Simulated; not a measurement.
# Geometry relaxation of AlBSiAsH6F (part 3 of 3)

AlBSiAsH6F; RKS B3LYP-D4/def2-SVP. It belongs to a series of runs on one base structure; here: end point B relaxed.

Geometry of the input (Å):
```
F  -1.6110  -1.6127  1.6582
B  -0.8110  -0.7701  0.7980
Si 1.0203  -1.2514  0.5359
Al -1.4858  0.9102  -0.1579
As -0.0890  2.2258  -1.5996
H  1.3306  -2.4976  1.3185
H  1.9362  -0.2028  0.9898
H  1.3127  -1.5521  -0.8809
H  -3.0855  1.3319  0.0813
H  1.0425  2.2353  -0.4787
H  0.4569  0.9543  -2.2667
```

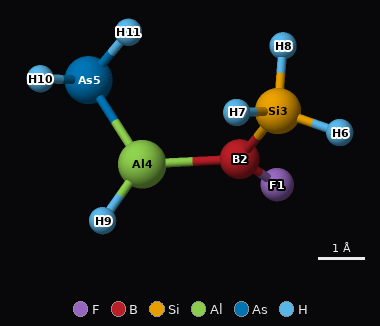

Figure 1. The geometry at step 30 of the log (ball-and-stick view, seen at a tilt; atoms are numbered from 1 in the order of the input).

### Trajectory as extended XYZ, continued
```
11
Properties=species:S:1:pos:R:3:forces:R:3 step=23 energy=-78795.32871
F    -1.7845   -1.9643    0.5716   -0.0426  -0.0636  -0.0083
B    -0.8530   -1.0130    0.5382    0.0707   0.1023   0.0339
Si    1.1126   -1.5572    0.8226   -0.0294  -0.0129  -0.0127
Al   -1.3414    1.0424    0.0645   -0.0055   0.0007  -0.0125
As   -0.5973    1.9160   -2.1075   -0.0073  -0.0623  -0.0239
H     1.3280   -2.7759    1.6615   -0.0019   0.0024   0.0024
H     1.8738   -0.4158    1.4239   -0.0160  -0.0034  -0.0011
H     1.7029   -1.8047   -0.5328    0.0163  -0.0017  -0.0011
H    -2.1300    2.0385    1.0261    0.0115  -0.0212   0.0043
H    -0.0144    3.1670   -1.4521    0.0291   0.0308   0.0224
H     0.7205    1.1377   -2.0182   -0.0250   0.0290  -0.0035
11
Properties=species:S:1:pos:R:3:forces:R:3 step=24 energy=-78795.32993
F    -1.7786   -1.9648    0.5202   -0.0119  -0.0288   0.0008
B    -0.8447   -1.0135    0.5268    0.0610   0.0717   0.0068
Si    1.1143   -1.5703    0.8436   -0.0445  -0.0074  -0.0006
Al   -1.3220    1.0490    0.0697   -0.0061  -0.0058   0.0194
As   -0.6331    1.9190   -2.1228   -0.0027  -0.0477  -0.0173
H     1.3075   -2.7969    1.6772   -0.0032   0.0071  -0.0040
H     1.8683   -0.4377    1.4706   -0.0150  -0.0045  -0.0029
H     1.7316   -1.8087   -0.5014    0.0120  -0.0025  -0.0003
H    -2.0739    2.0428    1.0660    0.0205  -0.0288  -0.0240
H    -0.0530    3.1855   -1.4958    0.0192   0.0359   0.0236
H     0.7005    1.1664   -2.0562   -0.0294   0.0110  -0.0016
11
Properties=species:S:1:pos:R:3:forces:R:3 step=25 energy=-78795.33073
F    -1.7702   -1.9618    0.4761    0.0099   0.0055   0.0095
B    -0.8337   -1.0121    0.5153    0.0522   0.0270  -0.0209
Si    1.1166   -1.5835    0.8622   -0.0454   0.0014   0.0085
Al   -1.3007    1.0551    0.0716   -0.0279   0.0027   0.0384
As   -0.6689    1.9275   -2.1382    0.0004  -0.0274   0.0074
H     1.2864   -2.8165    1.6921   -0.0030   0.0118  -0.0108
H     1.8606   -0.4582    1.5143   -0.0086  -0.0092  -0.0055
H     1.7632   -1.8148   -0.4711    0.0016  -0.0007   0.0097
H    -2.0227    2.0451    1.0959    0.0304  -0.0348  -0.0433
H    -0.0860    3.2016   -1.5267    0.0094   0.0226   0.0144
H     0.6724    1.1883   -2.0937   -0.0190   0.0010  -0.0073
11
Properties=species:S:1:pos:R:3:forces:R:3 step=26 energy=-78795.33144
F    -1.7633   -1.9583    0.4535    0.0072   0.0085   0.0060
B    -0.8244   -1.0112    0.5047    0.0448   0.0043  -0.0158
Si    1.1181   -1.5927    0.8745   -0.0268   0.0088   0.0037
Al   -1.2876    1.0571    0.0696   -0.0280   0.0141   0.0360
As   -0.6944    1.9382   -2.1474    0.0014  -0.0057   0.0192
H     1.2704   -2.8295    1.7025   -0.0048   0.0144  -0.0137
H     1.8539   -0.4720    1.5440   -0.0050  -0.0131  -0.0065
H     1.7879   -1.8204   -0.4487   -0.0081   0.0012   0.0199
H    -1.9878    2.0451    1.1109    0.0279  -0.0345  -0.0447
H    -0.1046    3.2120   -1.5386    0.0028   0.0048   0.0039
H     0.6487    1.2024   -2.1270   -0.0114  -0.0028  -0.0079
11
Properties=species:S:1:pos:R:3:forces:R:3 step=27 energy=-78795.33248
F    -1.7488   -1.9516    0.4172   -0.0031  -0.0002   0.0005
B    -0.8064   -1.0089    0.4881    0.0367  -0.0167  -0.0103
Si    1.1215   -1.6062    0.8971    0.0155   0.0075  -0.0056
Al   -1.2656    1.0590    0.0648   -0.0259   0.0346   0.0166
As   -0.7404    1.9639   -2.1599    0.0228   0.0135   0.0358
H     1.2407   -2.8510    1.7192   -0.0038   0.0196  -0.0164
H     1.8471   -0.4963    1.5964   -0.0066  -0.0209  -0.0102
H     1.8294   -1.8294   -0.4087   -0.0276   0.0061   0.0403
H    -1.9347    2.0419    1.1291    0.0179  -0.0233  -0.0310
H    -0.1256    3.2274   -1.5490   -0.0068  -0.0263  -0.0135
H     0.5996    1.2220   -2.1965   -0.0191   0.0062  -0.0061
11
Properties=species:S:1:pos:R:3:forces:R:3 step=28 energy=-78795.33302
F    -1.7353   -1.9492    0.3847    0.0163   0.0041  -0.0110
B    -0.7916   -1.0081    0.4719   -0.0005  -0.0248   0.0305
Si    1.1251   -1.6137    0.9173    0.0310   0.0020  -0.0263
Al   -1.2550    1.0609    0.0632    0.0061   0.0398  -0.0062
As   -0.7767    1.9860   -2.1642    0.0568   0.0118   0.0303
H     1.2196   -2.8657    1.7322   -0.0049   0.0252  -0.0172
H     1.8461   -0.5140    1.6379   -0.0169  -0.0246  -0.0147
H     1.8557   -1.8336   -0.3771   -0.0266   0.0063   0.0483
H    -1.8985    2.0397    1.1455    0.0081  -0.0208  -0.0232
H    -0.1288    3.2355   -1.5570   -0.0178  -0.0340  -0.0149
H     0.5564    1.2330   -2.2565   -0.0517   0.0150   0.0042
11
Properties=species:S:1:pos:R:3:forces:R:3 step=29 energy=-78795.33242 accepted=F
F    -1.7051   -1.9424    0.3121    0.0552   0.0570   0.0260
B    -0.7672   -1.0002    0.4621   -0.0168  -0.0820  -0.0657
Si    1.1326   -1.6240    0.9488    0.0375  -0.0057   0.0107
Al   -1.2278    1.0696    0.0621   -0.0386   0.0460  -0.0150
As   -0.8386    2.0274   -2.1709    0.1614  -0.0486   0.0600
H     1.1868   -2.8884    1.7494    0.0056   0.0347  -0.0236
H     1.8462   -0.5427    1.7051   -0.0216  -0.0345  -0.0238
H     1.8970   -1.8368   -0.3279   -0.0401   0.0090   0.0552
H    -1.8505    2.0389    1.1616    0.0071   0.0047   0.0054
H    -0.1226    3.2412   -1.5608   -0.0270  -0.0705  -0.0354
H     0.4661    1.2280   -2.3437   -0.1227   0.0898   0.0062
11
Properties=species:S:1:pos:R:3:forces:R:3 step=30 energy=-78795.33389
F    -1.7187   -1.9470    0.3451    0.0298   0.0280   0.0013
B    -0.7806   -1.0025    0.4651   -0.0219  -0.0404  -0.0010
Si    1.1284   -1.6142    0.9305    0.0179   0.0031  -0.0093
Al   -1.2474    1.0680    0.0650   -0.0015   0.0055  -0.0015
As   -0.8026    2.0027   -2.1637    0.0549  -0.0016   0.0231
H     1.2070   -2.8715    1.7378   -0.0028   0.0171  -0.0089
H     1.8458   -0.5228    1.6655   -0.0091  -0.0161  -0.0093
H     1.8708   -1.8312   -0.3559   -0.0132   0.0047   0.0262
H    -1.8811    2.0413    1.1553    0.0027  -0.0017  -0.0071
H    -0.1148    3.2280   -1.5522   -0.0087  -0.0233  -0.0169
H     0.5100    1.2198   -2.2947   -0.0480   0.0249   0.0034
11
Properties=species:S:1:pos:R:3:forces:R:3 step=31 energy=-78795.33395
F    -1.7060   -1.9527    0.3163    0.0560   0.0546   0.0126
B    -0.7739   -1.0041    0.4591   -0.0577  -0.0551  -0.0281
Si    1.1310   -1.6142    0.9397    0.0067   0.0001   0.0068
Al   -1.2456    1.0674    0.0673    0.0054   0.0288   0.0045
As   -0.8227    2.0224   -2.1556    0.0665  -0.0228  -0.0034
H     1.1987   -2.8733    1.7438   -0.0009   0.0058  -0.0025
H     1.8437   -0.5278    1.6845   -0.0056  -0.0033  -0.0032
H     1.8839   -1.8292   -0.3391   -0.0031   0.0010   0.0037
H    -1.8675    2.0439    1.1599   -0.0054  -0.0056   0.0168
H    -0.0916    3.2293   -1.5576   -0.0192  -0.0360   0.0018
H     0.4670    1.2088   -2.3205   -0.0428   0.0324  -0.0090
11
Properties=species:S:1:pos:R:3:forces:R:3 step=32 energy=-78795.33433
F    -1.6997   -1.9496    0.2979    0.0604   0.0600   0.0125
B    -0.7701   -1.0001    0.4537   -0.0617  -0.0497  -0.0223
Si    1.1316   -1.6117    0.9439   -0.0011  -0.0057   0.0077
Al   -1.2418    1.0734    0.0718    0.0031  -0.0211  -0.0030
As   -0.8315    2.0245   -2.1549    0.0647   0.0017   0.0055
H     1.1913   -2.8724    1.7456    0.0024   0.0007   0.0005
H     1.8414   -0.5287    1.6957   -0.0032   0.0028  -0.0003
H     1.8919   -1.8254   -0.3302    0.0031  -0.0008  -0.0035
H    -1.8624    2.0413    1.1722   -0.0013   0.0103   0.0075
H    -0.0829    3.2174   -1.5496   -0.0149  -0.0298  -0.0168
H     0.4491    1.2022   -2.3483   -0.0514   0.0318   0.0123
11
Properties=species:S:1:pos:R:3:forces:R:3 step=33 energy=-78795.33449
F    -1.7020   -1.9496    0.3030    0.0400   0.0408   0.0051
B    -0.7718   -1.0009    0.4529   -0.0429  -0.0365  -0.0076
Si    1.1309   -1.6113    0.9413    0.0005  -0.0017   0.0016
Al   -1.2426    1.0726    0.0710   -0.0030  -0.0121  -0.0039
As   -0.8274    2.0225   -2.1554    0.0403  -0.0004   0.0079
H     1.1942   -2.8705    1.7451    0.0010   0.0014   0.0002
H     1.8396   -0.5254    1.6900   -0.0014   0.0012   0.0000
H     1.8897   -1.8258   -0.3337    0.0026  -0.0005  -0.0005
H    -1.8645    2.0412    1.1708    0.0015   0.0052   0.0046
H    -0.0832    3.2163   -1.5487   -0.0082  -0.0167  -0.0110
H     0.4539    1.2015   -2.3384   -0.0305   0.0193   0.0036
11
Properties=species:S:1:pos:R:3:forces:R:3 step=34 energy=-78795.33464
F    -1.7017   -1.9513    0.2996    0.0096   0.0107   0.0027
B    -0.7739   -1.0022    0.4521   -0.0152  -0.0130  -0.0105
Si    1.1301   -1.6096    0.9398   -0.0002   0.0034   0.0036
Al   -1.2446    1.0715    0.0725   -0.0010  -0.0013   0.0036
As   -0.8257    2.0230   -2.1525    0.0040   0.0017   0.0013
H     1.1966   -2.8670    1.7458    0.0003  -0.0012   0.0015
H     1.8354   -0.5205    1.6868    0.0026   0.0018   0.0019
H     1.8900   -1.8243   -0.3344    0.0015  -0.0005  -0.0020
H    -1.8640    2.0412    1.1734    0.0025   0.0003   0.0000
H    -0.0752    3.2123   -1.5475   -0.0015  -0.0014  -0.0002
H     0.4499    1.1976   -2.3377   -0.0026  -0.0005  -0.0018
11
Properties=species:S:1:pos:R:3:forces:R:3 step=35 energy=-78795.33472
F    -1.6970   -1.9533    0.2861    0.0011  -0.0006  -0.0053
B    -0.7720   -1.0031    0.4446   -0.0118   0.0022   0.0125
Si    1.1303   -1.6077    0.9426   -0.0026   0.0013  -0.0036
Al   -1.2440    1.0718    0.0742   -0.0001  -0.0004  -0.0038
As   -0.8326    2.0304   -2.1489   -0.0072   0.0039  -0.0017
H     1.1938   -2.8644    1.7496   -0.0009  -0.0044   0.0043
H     1.8311   -0.5179    1.6923    0.0029   0.0058   0.0040
H     1.8964   -1.8230   -0.3274    0.0070  -0.0014  -0.0071
H    -1.8566    2.0416    1.1788    0.0030  -0.0036   0.0029
H    -0.0624    3.2065   -1.5434    0.0012   0.0001   0.0008
H     0.4299    1.1899   -2.3506    0.0073  -0.0031  -0.0031
11
Properties=species:S:1:pos:R:3:forces:R:3 step=36 energy=-78795.33478
F    -1.6922   -1.9549    0.2708   -0.0045  -0.0058  -0.0025
B    -0.7710   -1.0033    0.4408   -0.0034   0.0100   0.0037
Si    1.1304   -1.6058    0.9454   -0.0055  -0.0001   0.0007
Al   -1.2429    1.0725    0.0762   -0.0024  -0.0030  -0.0011
As   -0.8394    2.0362   -2.1462   -0.0047   0.0054  -0.0009
H     1.1909   -2.8622    1.7530    0.0002  -0.0063   0.0052
H     1.8273   -0.5157    1.6980    0.0037   0.0071   0.0044
H     1.9021   -1.8213   -0.3210    0.0068  -0.0014  -0.0092
H    -1.8491    2.0414    1.1852    0.0035  -0.0025   0.0025
H    -0.0513    3.2006   -1.5404   -0.0001  -0.0021  -0.0012
H     0.4123    1.1833   -2.3639    0.0064  -0.0015  -0.0017
11
Properties=species:S:1:pos:R:3:forces:R:3 step=37 energy=-78795.33482
F    -1.6881   -1.9572    0.2567   -0.0027  -0.0046   0.0000
B    -0.7703   -1.0040    0.4366   -0.0024   0.0091  -0.0019
Si    1.1301   -1.6043    0.9484   -0.0055  -0.0005   0.0021
Al   -1.2423    1.0726    0.0777    0.0014  -0.0044   0.0003
As   -0.8462    2.0422   -2.1437    0.0077   0.0070  -0.0008
H     1.1881   -2.8600    1.7574    0.0006  -0.0055   0.0042
H     1.8232   -0.5132    1.7034    0.0027   0.0059   0.0034
H     1.9076   -1.8202   -0.3145    0.0047  -0.0012  -0.0075
H    -1.8402    2.0401    1.1922    0.0025  -0.0014   0.0011
H    -0.0410    3.1955   -1.5380   -0.0057  -0.0063  -0.0033
H     0.3960    1.1793   -2.3783   -0.0033   0.0019   0.0024
```

Run time: the B3LYP-D4/def2-SVP relaxation behind this (11 atoms in its input) needed 3 min of wall time on 2 threads of Arm Neoverse V1, with a peak memory of 0.34 GiB. The command was `dft run input.yaml --threads 2 --pin off --max-ram 3072MiB --backend cpu --events-out ev --progress --plain --runs-dir out`. The host was shared, so the time is rough. The program was a development build.
